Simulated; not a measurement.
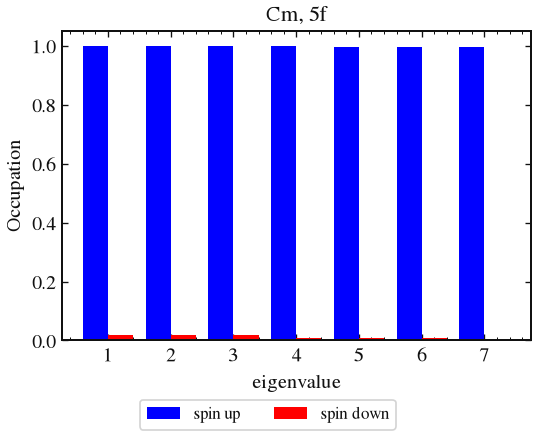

Eigenvalues of the local occupation matrix of the f shell (Löwdin-orthogonalised atomic projectors).

Calculation on CmP, space group Fm-3m, 2 atoms in the cell.

DFT PBE+U, scalar-relativistic, plane waves, PAW, Ueff = 4 eV on Cm f, spin-polarised, 12×12×12 k mesh, 420 eV cutoff, Gaussian smearing of 0.1 eV.

**What configuration do these occupations show?**

Counting eigenvalues over 0.6 as filled, Cm has 7 filled f states (f⁷), 7 up and 0 down; the eigenvalues sum to 7.1.

The run may have settled in a state above the lowest, so this need not be the ground state. Spin-orbit coupling is left out, which matters for Cm.

Timing: the PBE+U single point behind this took 2.6 s of wall time on 4 threads of Intel Xeon 6975P-C (Granite Rapids). Shared host; development build.
